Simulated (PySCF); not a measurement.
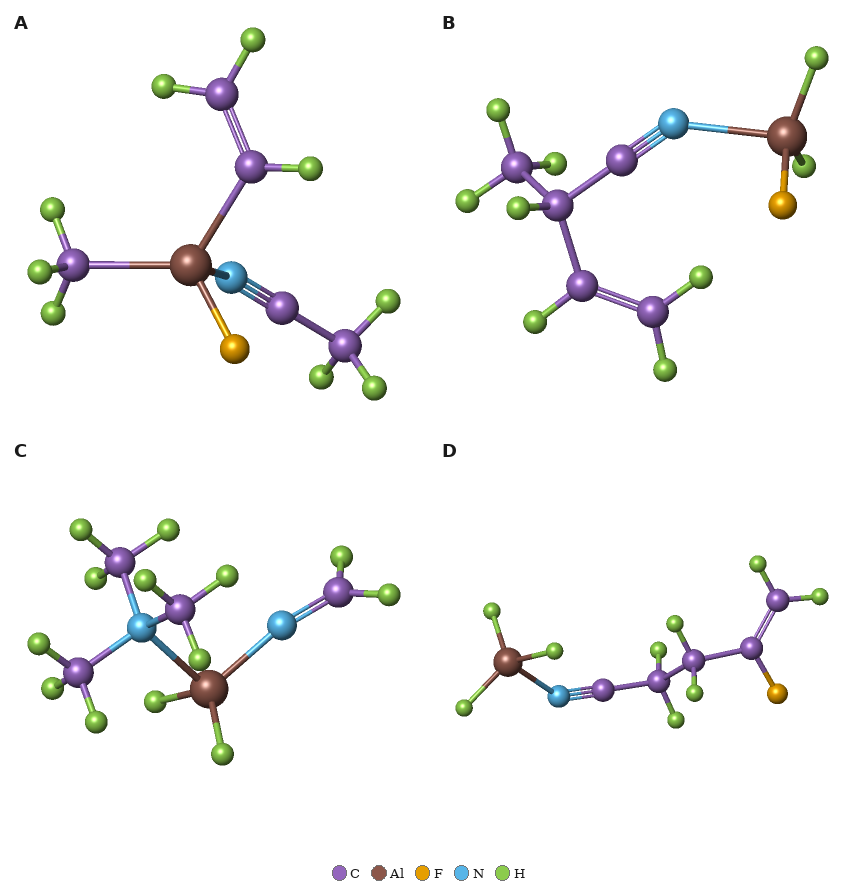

Source: calculation with PySCF.

> Match each picture to its SMILES.
(1) C=[CH][Al@-]([CH3])([F])[N+]#CC
(2) C=[N][AlH2-][N+](C)(C)C
(3) C=C[C@H](C)C#[N+][AlH2-][F]
(4) C=C(F)CCC#[N+][AlH3-]

A is (1), B is (3), C is (2), D is (4).

Timing: 4 timed runs behind this (inputs of 17 to 20 atoms) needed 1.8 to 2.8 min of wall time each, on one thread of Intel Xeon at 2.5 GHz. The hosts were shared with other jobs, which can slow a run.
